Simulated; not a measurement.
## Sr3Y (hypothetical): lattice thermal conductivity, full xx against temperature, fitted and tested on a withheld row

System: Sr3Y (hypothetical), 3 Sr and 1 Y in the cell, space group Fm-3m. Cell as run: a = 6.418, b = 6.418, c = 6.418 Å, angles 60.0, 60.0, 60.0°, 4 atoms. From the study “Phonon transport in Sr3Y (hypothetical, Fm-3m)”.

Method: DFT r2SCAN, scalar-relativistic, plane waves, PAW; PAW set soft_1. Settings shared by all rows: cutoff 500 eV, 8×8×8 k-mesh, Methfessel-Paxton occupations, smearing width 0.2 eV, search for lower states off, third order supercell 2×2×2, pair cutoff 4.688 Å, distances inside cutoff 2, atoms in the supercell 32, q-mesh of the transport sums 9×9×9, isotopes natural, 2×2×2 supercell, PAW set soft 1. This is a metal: electrons carry heat too and also scatter phonons, and neither is in this figure, so it is the lattice part alone, without the scattering by electrons that would lower it. The conductivities include the coherence part between close branches; the shares for grains, isotopes, branches and paths are of the relaxation-time populations alone. Cubic couplings among atoms farther apart than the pair cutoff are dropped, and neither the cutoff nor the q-mesh was shown to be converged here.

Computed values, one withheld:

```csv
temperature (K),"lattice thermal conductivity, full xx (W/m/K)"
100,10.560
150,7.235
200,5.508
300,3.747
400,2.858
500,2.323
600,?
800,1.518
```

Choose a law, fit it, and give the withheld lattice thermal conductivity, full xx (temperature = 600 K).

**Law.** When phonons scatter mainly on other phonons, their number grows with T and κ falls roughly as 1/T at high temperature, a straight line of ln κ against ln T. Only rows from 300 K up are used. In symbols, ln κ = c0 + c1 ln T, with lattice thermal conductivity, full xx in W/m/K.

**Fit.** Least squares on 4 rows: the means are 6.14863 for ln T and 0.90785 for ln κ; the sums about the means are Sxx = 0.514179 and Sxy = -0.473284. So c1 = Sxy/Sxx = -0.92047 and c0 = 0.90785 − c1 × 6.14863 = 6.56745.

```csv
temperature (K),ln T,ln κ,computed,fit,computed − fit
300,5.7038,1.3210,3.747,3.7332,0.0138
400,5.9915,1.0501,2.858,2.8647,-0.0067
500,6.2146,0.8429,2.323,2.3329,-0.0099
800,6.6846,0.4174,1.518,1.5136,0.0044
```

The exponent is c1 = -0.92, against −1 for the simple law.

**Prediction.** At temperature = 600 K, ln T = 6.3969, the fit gives ln κ = 0.6793, so the law predicts 1.9725 W/m/K. The computed value is 1.966 W/m/K, 0.0065 below the prediction (0.3 % of it). The row lies between fitted rows, so this is an interpolation.

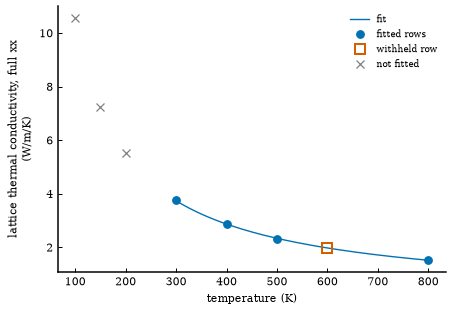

The rows, the fitted law and the withheld row.

Measured cost: 6.2 min on 1 × NVIDIA GB200 (shared by up to 2 runs) with 18 threads of Arm Neoverse V2, shared host (finite-displacement phonons and thermal conductivity, r2SCAN, Sr3Y, 4 atoms in the unit cell, k-mesh 8×8×8, cutoff 500 eV, supercell 2×2×2, third-order supercell 2×2×2, dense mesh 9×9×9).

[Logs are printed without paths, hosts, clocks, repeated set-up lines and the standing remarks that a program may print on its own settings, such as how far it seeks lower states.]

[Hosts, paths, dates, database ids (printed as entryN), source tags and the programs' standing remarks are cut or masked in the printed files.]

[A step with changed settings may run another functional than the one named; its input shows which.]
